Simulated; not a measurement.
**CH5FSi···H2Si: density, localisation and related maps**

```xyz
11

Si   -0.6524   -0.9010   -0.0593
Si    1.1696    1.3760   -1.5347
F     0.8207   -0.6126   -0.7489
H     2.5277    1.3228   -0.8531
H     1.6793    0.7095   -2.8015
H    -0.6258   -2.3587    0.2004
H    -1.6563   -0.5626   -1.0901
C    -0.7890    0.1039    1.4818
H     0.0289   -0.1211    2.1698
H    -0.7709    1.1702    1.2487
H    -1.7319   -0.1264    1.9869
```

The product side of a reaction path; geometry: PBE0-D4/def2-TZVP.

All numbers below come from RKS PBE0-D4/def2-TZVPP.

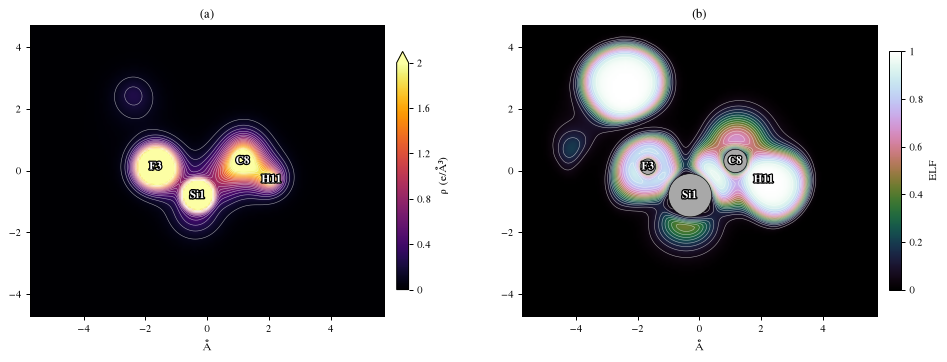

Figure 1. (a) total electron density; (b) electron localisation function on the plane of atoms Si1, C8 and H11. Grey discs cover the atomic cores in the ELF map.

Read the bonding off the picture.

Answer. The plane passes through Si, F, C and H nuclei.
Si–F (1.65 Å): ρ at the midpoint is about 1 e/Å³; the ELF peaks at about 0.85 in the valence shell of F, 0.6 Å from its nucleus, and is about 0.50 at the midpoint.
C–Si (1.84 Å): ρ is about 1 e/Å³ halfway; the ELF peaks at about 0.95 between the atoms (a covalent bond).
C–H (1.09 Å): ρ is about 1.9 e/Å³ halfway; the ELF climbs to about 1 towards the hydrogen, as it does in any bond to H: a covalent bond by its length.
The ELF also peaks beside F3, away from the bonds: lone-pair regions.

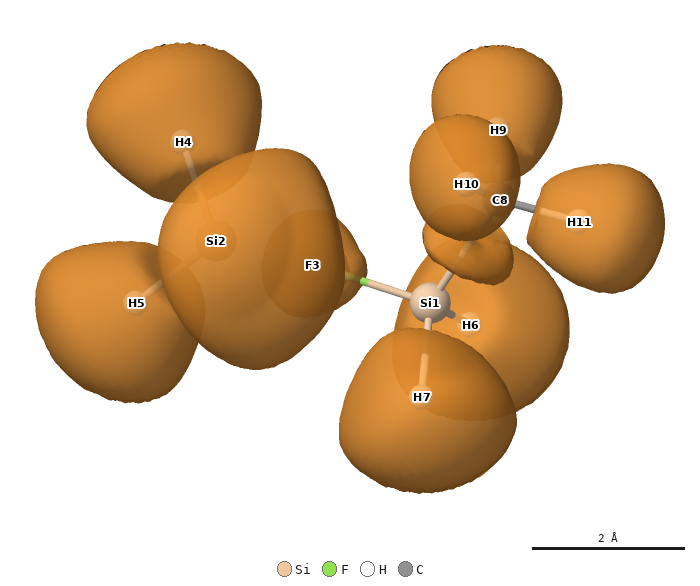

Figure 2. Isosurface of the ELF at 0.8 (orange), seen at a tilt. Only the valence region is drawn (cores and ρ < 0.01 e/Å³ removed).

Where are the electrons localised?

Answer. The ELF exceeds this value in one region between bonded C–Si atoms (shared pairs), seven regions around hydrogen nuclei, one lobe on Si, pointing away from the bonds (lone pairs) and one region wrapped around F (its lone pairs, merged into a ring or cap). Profiles from the grid: Si2···F3 (2.17 Å): the ELF peaks at about 0.85 in the valence shell of F, 0.6 Å from its nucleus, and is about 0.25 at the midpoint.

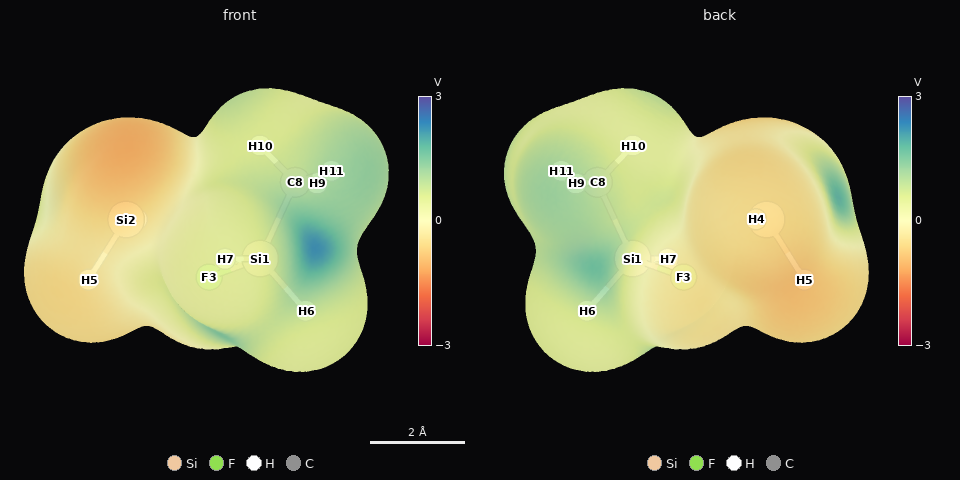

Figure 3. The molecular electrostatic potential painted on the density surface at 0.002 e/bohr³, seen from the front and from behind; the colour scale runs from red (negative) to blue (positive).

Describe the electrostatic potential map.

Answer. The most negative region (about −1.2 V) lies over Si2, the most positive (about +2.1 V) over Si1.

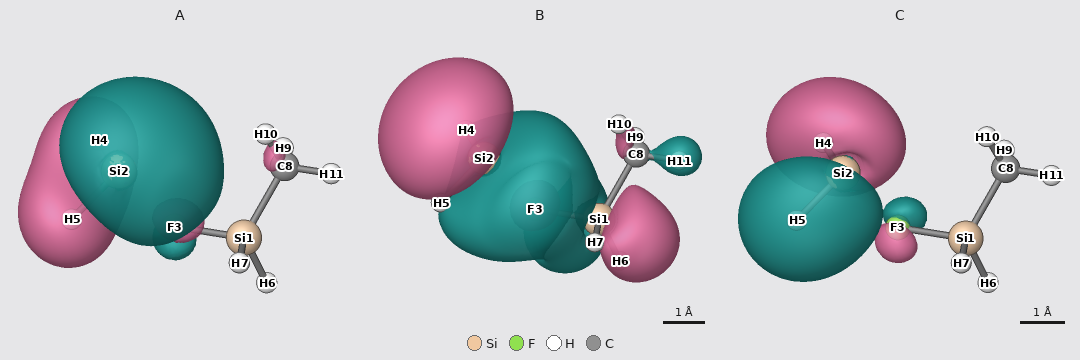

Figure 4. Three frontier orbitals at ±0.06 Å⁻³ᐟ² (teal and pink are the two phases), in no order.

Which picture is the HOMO−1, the HOMO and the LUMO?

Answer. C is the HOMO−1 (−8.54 eV). By Hirshfeld shares it lies mainly on Si2 (about 45 %), H4 (about 25 %) and H5 (about 25 %). A is the HOMO (−6.03 eV). Its weight (Hirshfeld) is mainly on Si2 (about 75 %), H4 (about 10 %) and H5 (about 10 %). B is the LUMO (−1.49 eV). Its weight (Hirshfeld) is mainly on Si2 (about 65 %), Si1 (about 15 %) and F3 (about 10 %).

What is the HOMO–LUMO gap?

Answer. 4.54 eV between the orbital energies.

Run time: the PBE0-D4/def2-TZVPP run behind this (11 atoms in its input) took 2 s (wall time) on 4 threads of Arm Neoverse V2. Command: `dft run in.yaml --threads 4 --pin off --events-out ev --progress --plain --max-ram 9574MiB`. The host was shared, and the program was a development build.
